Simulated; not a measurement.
## Run report: CH3FSi, geometry relaxation

The run: geometry relaxation of CH3FSi. Method and program: wB97X-V/def2-SVP, RKS.

Figures and captions count atoms from 1; the log counts them from 0 in places.

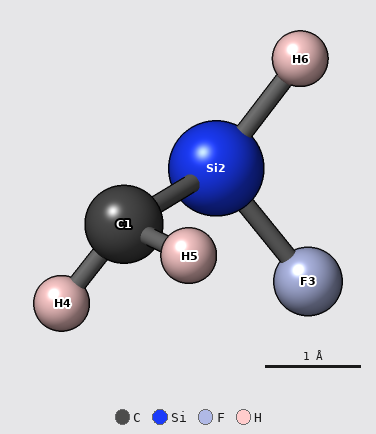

Fig. 1: The input geometry (ball-and-stick view, seen at a tilt; atoms are numbered from 1 in the order of the input). Bond lengths as drawn: C–H 1.09 Å, C–Si 1.86 Å, F–Si 1.61 Å and H–Si 1.49 Å.

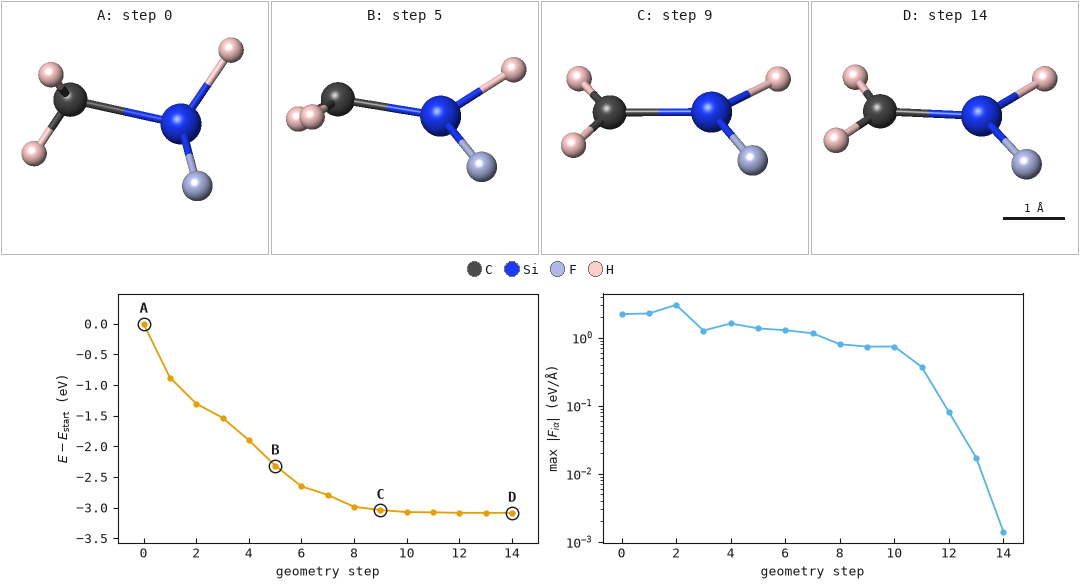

Fig. 2: Frames of the relaxation (ball-and-stick view, seen at a tilt) above the curves, on which the letters mark them (the first geometry is step 0 here and step 1 in the log).

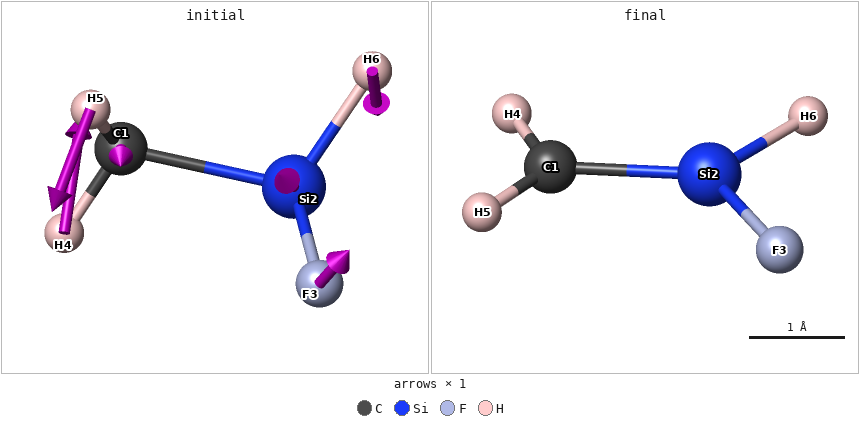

Fig. 3: Before (left) and after (right) the relaxation, at one scale (ball-and-stick view, seen at a tilt). The pink arrows give the displacements, at true length. The atom that moves furthest after the best rigid fit is H4 (1.32 Å). By element the largest moves are H 1.32 Å, F 0.63 Å, Si 0.46 Å, C 0.33 Å. Among the contacts that change: C1–Si2 1.864 → 1.685 Å, Si2–H6 1.494 → 1.474 Å, Si2–F3 1.609 → 1.619 Å. Among the angles that change: C1–Si2–H6 111.7° → 127.7°, C1–Si2–F3 108.7° → 124.3°, Si2–C1–H5 110.0° → 124.3°. After 14 geometry steps the energy has fallen by 3.084 eV. The largest force component goes from 2.2 to 0.0014 eV/Å. (Atoms are counted from 1 in the order of the input.)

The input that produced these results follows, with the program's output.

## The input
```yaml
crystal:
  periodic: [false, false, false]
  atoms:
    - {symbol: C, position_ang: [-0.653500, 0.389500, -0.298000]}
    - {symbol: Si, position_ang: [0.917400, -0.594100, -0.104100]}
    - {symbol: F, position_ang: [0.640700, -1.812800, 0.909600]}
    - {symbol: H, position_ang: [-1.444900, -0.207800, -0.754100]}
    - {symbol: H, position_ang: [-1.000700, 0.738300, 0.679600]}
    - {symbol: H, position_ang: [2.011300, 0.226000, 0.498700]}
basis:
  gaussian:
    orbitals: def2-SVP
hamiltonian:
  xc: {name: wB97X-V}
relax: {}
```

Launched with:
```bash
dft run molecule.yaml --threads 1 --pin off --max-ram 3480MiB --events-out events.jsonl --progress --plain --runs-dir runs
```

## Log
```
The last accepted step is kept in runs//last_step.txt (removed where the run ends without a failure and the disk answers)
Functional definition: wB97X-V
  name "wB97X-V"
  parameter omega = 0.3/bohr
  parameter cx = 0.167
  parameter cx1 = 0.603
  parameter cx2 = 1.194
  parameter css0 = 0.556
  parameter css1 = -0.257
  parameter cos0 = 1.219
  parameter cos1 = -1.850
  parameter b = 6.0
  parameter c = 0.01
  exchange = spin_sum(e_x_unif_sr(omega)*poly(b97_u_x, 1 - cx, cx1, cx2)) + cx*exact_x_sr(omega) + exact_x_lr(omega)
  correlation = spin_sum(e_c_pw_same_spin*poly(b97_u_same, css0, css1))
      + integral(e_c_pw_opposite_spin*poly(b97_u_opposite, cos0, cos1)) + vv10(b, c)
635 factors; integrals over basis functions are off by at most 3.8e-4 eV
226 factors; integrals over basis functions are off by at most 4.8e-7 eV
mean field evaluation 1: about -11662.6612 eV, gradient 4.8e1 eV
mean field evaluation 2: about -11648.2934 eV, gradient 7.3e1 eV
mean field evaluation 4: about -11668.5721 eV, gradient 8.3e0 eV
mean field evaluation 8: about -11668.9173 eV, gradient 7.5e-1 eV
mean field evaluation 16: about -11668.9513 eV, gradient 1.5e-3 eV
mean field -11668.95130983 eV, -428.8260511369 hartree, gradient 8.3e-5 eV, S^2 0.000000; 0 other end points of the search recorded, 0 dependent functions left out
the calculation of the forces begins
reference -11668.95130844 eV, -428.8260510860 hartree; 16, 16 occupied and 45, 45 virtual orbitals, 635 factors
relax step   1: F+E_penalty+E_count = -11668.95130983 eV  Δ(F+E_penalty+E_count) = +0.000e0 eV  max|allowed force component| = 2.219e0 eV/Å  Δτ_max = 0.0000 Å  (32 SCF iters, accepted)
these checks for a lower state are left out or cut short: starts, cluster_reference, orbital_swaps, neighbouring_geometries, increment
635 factors; integrals over basis functions are off by at most 4.1e-4 eV
226 factors; integrals over basis functions are off by at most 5.3e-7 eV
mean field -11669.82821795 eV, -428.8582769158 hartree, gradient 1.3e-5 eV, S^2 0.000000; 0 other end points of the search recorded, 0 dependent functions left out
[... from here on the field's lines of each further geometry are left out, up to the last ...]
relax step   2: F+E_penalty+E_count = -11669.82821795 eV  Δ(F+E_penalty+E_count) = -8.769e-1 eV  max|allowed force component| = 2.271e0 eV/Å  Δτ_max = 0.1949 Å  (42 SCF iters, accepted)
relax step   3: F+E_penalty+E_count = -11670.25340060 eV  Δ(F+E_penalty+E_count) = -4.252e-1 eV  max|allowed force component| = 3.039e0 eV/Å  Δτ_max = 0.1949 Å  (42 SCF iters, accepted)
relax step   4: F+E_penalty+E_count = -11670.48428601 eV  Δ(F+E_penalty+E_count) = -2.309e-1 eV  max|allowed force component| = 1.273e0 eV/Å  Δτ_max = 0.1940 Å  (36 SCF iters, accepted)
relax step   5: F+E_penalty+E_count = -11670.84959960 eV  Δ(F+E_penalty+E_count) = -3.653e-1 eV  max|allowed force component| = 1.619e0 eV/Å  Δτ_max = 0.1935 Å  (33 SCF iters, accepted)
relax step   6: F+E_penalty+E_count = -11671.26402480 eV  Δ(F+E_penalty+E_count) = -4.144e-1 eV  max|allowed force component| = 1.372e0 eV/Å  Δτ_max = 0.1949 Å  (33 SCF iters, accepted)
relax step   7: F+E_penalty+E_count = -11671.60364668 eV  Δ(F+E_penalty+E_count) = -3.396e-1 eV  max|allowed force component| = 1.287e0 eV/Å  Δτ_max = 0.1988 Å  (30 SCF iters, accepted)
relax step   8: F+E_penalty+E_count = -11671.74243341 eV  Δ(F+E_penalty+E_count) = -1.388e-1 eV  max|allowed force component| = 1.163e0 eV/Å  Δτ_max = 0.0837 Å  (26 SCF iters, accepted)
relax step   9: F+E_penalty+E_count = -11671.93619209 eV  Δ(F+E_penalty+E_count) = -1.938e-1 eV  max|allowed force component| = 8.029e-1 eV/Å  Δτ_max = 0.2000 Å  (29 SCF iters, accepted)
relax step  10: F+E_penalty+E_count = -11671.98959227 eV  Δ(F+E_penalty+E_count) = -5.340e-2 eV  max|allowed force component| = 7.401e-1 eV/Å  Δτ_max = 0.0918 Å  (29 SCF iters, accepted)
relax step  11: F+E_penalty+E_count = -11672.02273153 eV  Δ(F+E_penalty+E_count) = -3.314e-2 eV  max|allowed force component| = 7.425e-1 eV/Å  Δτ_max = 0.1721 Å  (29 SCF iters, accepted)
relax step  12: F+E_penalty+E_count = -11672.02676793 eV  Δ(F+E_penalty+E_count) = -4.036e-3 eV  max|allowed force component| = 3.737e-1 eV/Å  Δτ_max = 0.0683 Å  (26 SCF iters, accepted)
relax step  13: F+E_penalty+E_count = -11672.03480381 eV  Δ(F+E_penalty+E_count) = -8.036e-3 eV  max|allowed force component| = 8.126e-2 eV/Å  Δτ_max = 0.0232 Å  (27 SCF iters, accepted)
relax step  14: F+E_penalty+E_count = -11672.03493627 eV  Δ(F+E_penalty+E_count) = -1.325e-4 eV  max|allowed force component| = 1.733e-2 eV/Å  Δτ_max = 0.0055 Å  (23 SCF iters, accepted)
the calculation of the forces begins
reference -11672.03493903 eV, -428.9393724199 hartree; 16, 16 occupied and 45, 45 virtual orbitals, 635 factors
relax step  15: F+E_penalty+E_count = -11672.03494036 eV  Δ(F+E_penalty+E_count) = -4.088e-6 eV  max|allowed force component| = 1.413e-3 eV/Å  Δτ_max = 0.0011 Å  (20 SCF iters, accepted)
635 factors; integrals over basis functions are off by at most 5.5e-4 eV
226 factors; integrals over basis functions are off by at most 5.8e-7 eV
mean field -11672.03494036 eV, -428.9393724687 hartree, gradient 2.1e-5 eV, S^2 0.000000; 1 other end points of the search recorded, 0 dependent functions left out
the calculation of the forces begins
reference -11672.03493903 eV, -428.9393724199 hartree; 16, 16 occupied and 45, 45 virtual orbitals, 635 factors
Total energy: -11672.03493903 eV, -428.9393724199 hartree
Atom 0 at    -0.780736     0.120617    -0.094345 Å, force     0.001070    -0.000416     0.000146 eV/Å
Atom 1 at     0.751040    -0.447121     0.320298 Å, force    -0.001413    -0.000873    -0.000768 eV/Å
Atom 2 at     1.056584    -1.406857     1.587698 Å, force    -0.000277     0.000854     0.000577 eV/Å
Atom 3 at    -0.889134     0.766203    -0.972509 Å, force     0.000592     0.000566     0.000717 eV/Å
Atom 4 at    -1.694670    -0.112155     0.459294 Å, force    -0.000034    -0.000483    -0.000128 eV/Å
Atom 5 at     2.027215    -0.181587    -0.368735 Å, force     0.000061     0.000351    -0.000545 eV/Å
Dipole moment:     0.156111     0.094743    -0.171268 e Å
```

## Trajectory as extended XYZ (Å, eV, eV/Å), 15 frames, from step=1 to step=15
```
6
Properties=species:S:1:pos:R:3:forces:R:3 step=1 energy=-11668.95131
C    -0.6535    0.3895   -0.2980    1.3318  -0.3888  -1.3301
Si    0.9174   -0.5941   -0.1041   -2.2190   1.7311   0.9581
F     0.6407   -1.8128    0.9096    0.6311  -0.7425   0.8148
H    -1.4449   -0.2078   -0.7541   -0.4894   0.4913  -0.8034
H    -1.0007    0.7383    0.6796    0.1077  -0.8487   0.9919
H     2.0113    0.2260    0.4987    0.6378  -0.2424  -0.6314
6
Properties=species:S:1:pos:R:3:forces:R:3 step=2 energy=-11669.82822
C    -0.6753    0.4219   -0.3209    1.4022  -1.0296  -0.2657
Si    0.8388   -0.5546   -0.0005   -2.2709   1.9635   1.0418
F     0.7003   -1.8070    1.0247    0.7363  -0.1679   0.1766
H    -1.4727   -0.0853   -0.9031    0.1336   0.6476  -0.1235
H    -1.0251    0.5712    0.7402    0.0881  -0.7176  -0.1922
H     2.1043    0.1929    0.3913   -0.0893  -0.6959  -0.6370
6
Properties=species:S:1:pos:R:3:forces:R:3 step=3 energy=-11670.25340
C    -0.6287    0.3936   -0.3224   -3.0388   0.6128  -0.9094
Si    0.7052   -0.4552    0.1007    2.9395  -0.9553   2.0465
F     0.7400   -1.7989    1.0543    0.3878   0.5032  -0.4213
H    -1.4467   -0.0294   -0.9619    0.5118   0.7915   0.3074
H    -1.0210    0.4792    0.7503    0.0914  -0.1640  -0.6033
H     2.1215    0.1498    0.3108   -0.8918  -0.7883  -0.4199
6
Properties=species:S:1:pos:R:3:forces:R:3 step=4 energy=-11670.48429
C    -0.6959    0.4274   -0.2889    0.6280  -0.8265   1.2728
Si    0.7297   -0.3937    0.2618    0.1375  -0.1124  -1.1434
F     0.8253   -1.8045    1.1023    0.1338   0.8935   0.1028
H    -1.4099    0.0540   -1.0498    0.4063   0.4533   0.0783
H    -1.1885    0.4112    0.7328   -0.2769  -0.0426  -0.4784
H     2.2096    0.0447    0.1735   -1.0288  -0.3653   0.1680
6
Properties=species:S:1:pos:R:3:forces:R:3 step=5 energy=-11670.84960
C    -0.7152    0.4301   -0.2296    0.4515  -1.6188   1.1539
Si    0.7426   -0.4382    0.2042    0.1084   0.0898  -0.2363
F     0.8822   -1.7170    1.2502   -0.2315   1.1515  -0.2740
H    -1.3622    0.2284   -1.1186    0.6258   0.7219   0.3833
H    -1.2857    0.2538    0.7356   -0.1297  -0.0494  -0.7990
H     2.2087   -0.0179    0.0899   -0.8245  -0.2950  -0.2278
6
Properties=species:S:1:pos:R:3:forces:R:3 step=6 energy=-11671.26403
C    -0.7223    0.3777   -0.1559   -0.3843  -1.3175  -0.2591
Si    0.7477   -0.4567    0.1794    0.5212  -0.4766   0.9354
F     0.9065   -1.6276    1.3707   -0.3108   1.3722  -0.8595
H    -1.2744    0.3995   -1.1506    0.8788   0.6325   1.1548
H    -1.3810    0.1143    0.7096   -0.1040   0.0191  -0.6017
H     2.1938   -0.0681   -0.0215   -0.6010  -0.2297  -0.3698
6
Properties=species:S:1:pos:R:3:forces:R:3 step=7 energy=-11671.60365
C    -0.7269    0.3307   -0.1151   -0.6712  -1.1631  -0.5281
Si    0.7687   -0.4575    0.1974    0.0226  -0.3173   1.0196
F     0.9245   -1.5218    1.4736   -0.2343   1.0523  -0.9304
H    -1.2067    0.5729   -1.1202    0.9326   0.2163   1.2872
H    -1.4796   -0.0406    0.6335    0.3411   0.2933  -0.5628
H     2.1903   -0.1447   -0.1376   -0.3908  -0.0814  -0.2855
6
Properties=species:S:1:pos:R:3:forces:R:3 step=8 energy=-11671.74243
C    -0.7237    0.2868   -0.1129   -0.7619  -0.7769  -0.4967
Si    0.7751   -0.4549    0.2141   -0.8980  -0.3420   0.9695
F     0.9397   -1.4863    1.4893   -0.1614   0.6302  -0.5250
H    -1.1489    0.6311   -1.1036    0.7304   0.0389   1.1625
H    -1.4962   -0.0765    0.6133    0.2931   0.2928  -0.5440
H     2.1242   -0.1612   -0.1685    0.7978   0.1569  -0.5664
6
Properties=species:S:1:pos:R:3:forces:R:3 step=9 energy=-11671.93619
C    -0.7649    0.2037   -0.1223    0.1455  -0.3422  -0.2065
Si    0.7525   -0.4501    0.2539   -0.3373   0.0103   0.4564
F     0.9626   -1.4036    1.5613   -0.1126   0.2029  -0.2787
H    -1.0182    0.7721   -1.0483    0.0679  -0.3307   0.8029
H    -1.5428   -0.1785    0.5648   -0.1644   0.3916  -0.4527
H     2.0810   -0.2046   -0.2777    0.4008   0.0682  -0.3214
6
Properties=species:S:1:pos:R:3:forces:R:3 step=10 energy=-11671.98959
C    -0.7776    0.1313   -0.1339    0.0617   0.2811  -0.2200
Si    0.7648   -0.4051    0.3138   -0.0692  -0.0064  -0.2998
F     0.9814   -1.3822    1.5856    0.0529  -0.0165   0.0642
H    -0.9647    0.8241   -0.9948    0.0528  -0.6112   0.7401
H    -1.6117   -0.1931    0.5144    0.0417   0.2851  -0.3720
H     2.0782   -0.2360   -0.3534   -0.1398   0.0679   0.0875
6
Properties=species:S:1:pos:R:3:forces:R:3 step=11 energy=-11672.02273
C    -0.7791    0.1189   -0.0892   -0.7425   0.0151   0.1395
Si    0.7440   -0.4617    0.3329    0.2541   0.0330  -0.0546
F     1.0986   -1.4181    1.5925   -0.1274   0.0546  -0.0546
H    -0.8744    0.7627   -0.9795    0.1042  -0.1435   0.1884
H    -1.7318   -0.0913    0.4448    0.5840   0.0712  -0.2528
H     2.0129   -0.1715   -0.3697   -0.0725  -0.0305   0.0341
6
Properties=species:S:1:pos:R:3:forces:R:3 step=12 energy=-11672.02677
C    -0.7868    0.1156   -0.0845    0.3641   0.1068  -0.2463
Si    0.7625   -0.4340    0.3065   -0.3737  -0.1186   0.2204
F     1.0353   -1.3944    1.5821    0.1226  -0.0141  -0.0106
H    -0.8852    0.7659   -0.9611   -0.0834   0.0032   0.0055
H    -1.7007   -0.1222    0.4608   -0.0469  -0.0314   0.0824
H     2.0452   -0.1917   -0.3720    0.0171   0.0540  -0.0514
6
Properties=species:S:1:pos:R:3:forces:R:3 step=13 energy=-11672.03480
C    -0.7800    0.1207   -0.0959   -0.0371   0.0194  -0.0098
Si    0.7506   -0.4465    0.3188    0.0813  -0.0195   0.0063
F     1.0543   -1.4070    1.5864   -0.0071   0.0067  -0.0031
H    -0.8946    0.7658   -0.9732    0.0117   0.0069  -0.0090
H    -1.6912   -0.1115    0.4614   -0.0179  -0.0113   0.0105
H     2.0312   -0.1824   -0.3658   -0.0308  -0.0022   0.0052
6
Properties=species:S:1:pos:R:3:forces:R:3 step=14 energy=-11672.03494
C    -0.7806    0.1206   -0.0945    0.0068  -0.0035   0.0036
Si    0.7513   -0.4473    0.3203   -0.0173   0.0071  -0.0060
F     1.0565   -1.4063    1.5881    0.0017  -0.0041   0.0043
H    -0.8894    0.7671   -0.9720    0.0022  -0.0007  -0.0012
H    -1.6946   -0.1128    0.4588    0.0008   0.0000   0.0011
H     2.0271   -0.1821   -0.3691    0.0058   0.0011  -0.0018
6
Properties=species:S:1:pos:R:3:forces:R:3 step=15 energy=-11672.03494
C    -0.7807    0.1206   -0.0943    0.0011  -0.0004   0.0001
Si    0.7510   -0.4471    0.3203   -0.0014  -0.0009  -0.0008
F     1.0566   -1.4069    1.5877   -0.0003   0.0009   0.0006
H    -0.8891    0.7662   -0.9725    0.0006   0.0006   0.0007
H    -1.6947   -0.1122    0.4593    0.0000  -0.0005  -0.0001
H     2.0272   -0.1816   -0.3687    0.0001   0.0004  -0.0005
```

## Summary

- outcome: converged
- total energy: −428.939372 hartree
- basis functions: 61
- largest force: 0.002 eV/Å
- SCF solution under orbital rotations: stable
- dipole moment: 1.20 D
- hardware: 1 thread of Arm Neoverse V2, 24 GiB of memory available, shared host
- wall time: 68 s
- peak memory: 0.16 GiB
